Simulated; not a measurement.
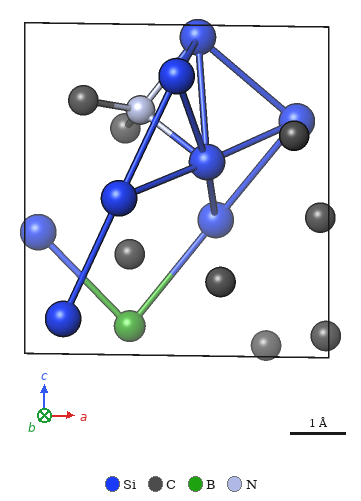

Starting frame of a dynamics run of an amorphous cell of composition Si8BC8N (18 atoms in the cell). The picture is a ball-and-stick view of the simulation cell, seen along the b axis. Bonds to atoms that aren't drawn are left out.

Computed with DFT PBE, scalar-relativistic, plane waves, PAW.

Input
```yaml
crystal:
  lattice:
    - [5.585875, -0.113316, -0.041111]
    - [-0.113316, 5.718932, -0.011328]
    - [-0.041111, -0.011328, 6.073038]
  atoms:
    - { symbol: Si, position: [0.6280578771, 0.8836976144, 0.4116544307] }
    - { symbol: Si, position: [0.4994220106, 0.1730946306, 0.8450554226] }
    - { symbol: Si, position: [0.309921452, 0.172298679, 0.4732110429] }
    - { symbol: Si, position: [0.5993349105, 0.4741360532, 0.5865848488] }
    - { symbol: Si, position: [0.5693819659, 0.5812148195, 0.963534776] }
    - { symbol: Si, position: [0.8948302162, 0.7371027297, 0.7132788162] }
    - { symbol: Si, position: [0.0441579893, 0.8805544094, 0.3672505313] }
    - { symbol: Si, position: [0.1260771746, 0.2246377983, 0.106003194] }
    - { symbol: C, position: [0.8858956688, 0.1429140556, 0.6698439657] }
    - { symbol: C, position: [0.7935093032, 0.9552043874, 0.0342272413] }
    - { symbol: C, position: [0.6438149229, 0.2713325841, 0.2242881761] }
    - { symbol: C, position: [0.9900748394, 0.6031118557, 0.0656724179] }
    - { symbol: C, position: [0.1925971055, 0.432549606, 0.7679076405] }
    - { symbol: C, position: [0.3450348462, 0.5652658268, 0.3043575729] }
    - { symbol: C, position: [0.3308952429, 0.8124777147, 0.6851291514] }
    - { symbol: C, position: [0.9721247102, 0.4497488562, 0.4231815312] }
    - { symbol: B, position: [0.345147187, 0.8978542187, 0.0871308286] }
    - { symbol: "N", position: [0.380267238, 0.5889859721, 0.7410537962] }
  symmetry: { detect: false }
basis:
  ecutwfc: 320
  xc_grid: 1
kpoints:
  mp_grid: { grid: [1, 1, 1], shift: [0.25, 0.25, 0.25] }
hamiltonian:
  xc: pbe
scf:
  occupations: { method: fermi_dirac, width: 0.3447 }
  lower_state_search: "off"
  convergence: { dr2_threshold: 1.0e-05 }
output:
  forces: true
  stress: true
md:
  timestep: 1.5
  n_steps: 24
  ensemble: nvt_langevin
  friction: 0.03
  temperature: 4000.0
  initial_velocities: maxwell_boltzmann
  seed: 22105
```

Launched with:
```bash
dft run input.yaml --threads 2 --pin off --max-ram 5120MiB --backend cpu --events-out ev --progress --plain --runs-dir out
```

### Predict how the run goes.

Over the second half the temperature averages 5842 K (spread ±307 K). That is above the set 4000 K, because the structure releases potential energy faster than the thermostat removes it. The potential energy still changes at the end, so equilibrium isn't shown. The potential energy in the second half lies on average 359 meV per atom below the first frame. The mean pressure there is 13.1 GPa. In the second half of the run the atoms are, in the root-mean-square, this far from where they began (common drift taken out): C 0.69 Å, N 0.56 Å, B 0.53 Å, Si 0.47 Å. The run lasts only 36 fs, too short to tell vibration from diffusion. Bond changes: 3 C–C bonds form between 16.5 fs and 33 fs; one N–Si bond breaks at about 24 fs; one C–N bond breaks at about 32 fs; one Si–Si bond breaks at about 33 fs; one N–Si bond forms at about 36 fs.

Along the run (each row but the first and the last is the mean over the interval that it begins):

```
time (fs)  potential energy (meV/atom)  T (K)  p (GPa)
      0.0                          0.0   3778      4.0
      6.0                        -75.3   4136      2.6
     12.0                       -130.2   5299      6.8
     18.0                       -188.9   5710     11.9
     24.0                       -333.6   5659     13.2
     30.0                       -496.9   6050     13.7
     36.0                       -591.4   6272     15.7
```

The paths of the atoms:

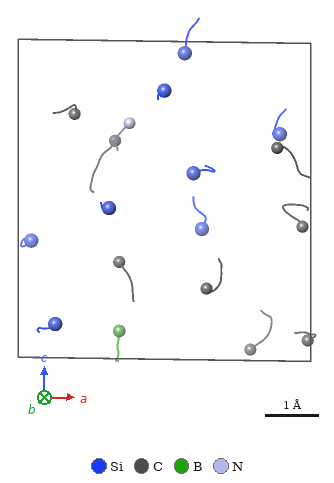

Limits of the set-up: the cutoff lies below the recommended one; the periodic images lie only 5.6 Å apart, so the values are limited by the cell's size.

Cost: 15 s on 2 threads of Arm Neoverse V1 (shared host), peak memory 0.32 GiB.
